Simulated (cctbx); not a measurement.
# What bonding does to the structure factors of GaAs

GaAs in the cubic space group F4̄3m; a = 5.771 Å. Static structure factors of the conventional cell, from a density by PBE in GPAW (a 450 eV cutoff and 6 × 6 × 6 k-points), are set against those of free spherical atoms at the same places. The cell and the atoms were relaxed with PBE first. The right panel gives the relative changes of the structure factors for X-rays and for electrons, without the weakest reflections.

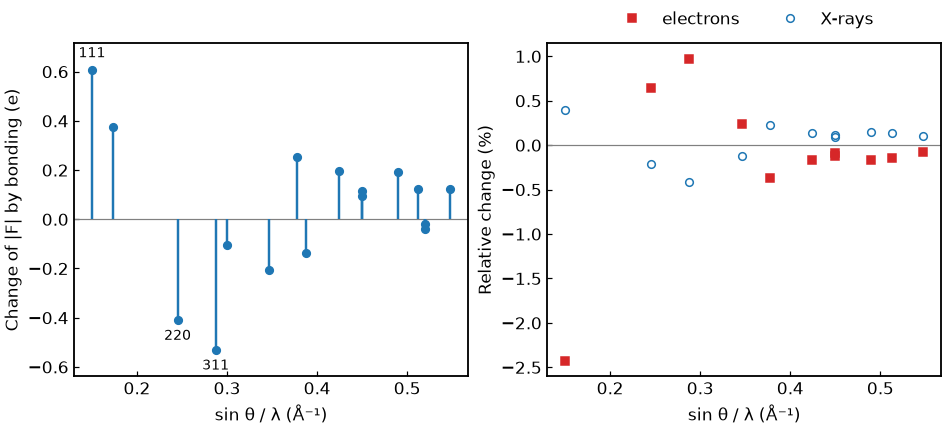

Among the reflections shown the largest change is on 111: |F| goes from 155.92 to 156.53 e, a change of +0.4 %. Electrons feel the nuclei and the electrons together, and at low angles the two nearly cancel, so the same change of density weighs more: for electrons the structure factor of 111 changes by −2.4 %, for X-rays by 0.4 %.

Unless a measurement is named, the values are calculated.

Measured cost of this study's runs, whether or not they are used above (GaAs), on shared hosts:

| program | run | level | atoms | k-mesh | cutoff | hardware | wall time |
| --- | --- | --- | --- | --- | --- | --- | --- |
| GPAW | SCF and density | PBE | 2 | 6×6×6 | 450 eV | 4 MPI ranks of Intel Xeon at 2.50GHz (Skylake/Cascade Lake) | 11 s |
| cctbx | structure factors | – | – | – | – | 1 thread of Intel Xeon at 2.50GHz (Skylake/Cascade Lake) | 0.75 s |

Each time is that of one step. Some steps read the files of earlier runs, which need not all be listed here.
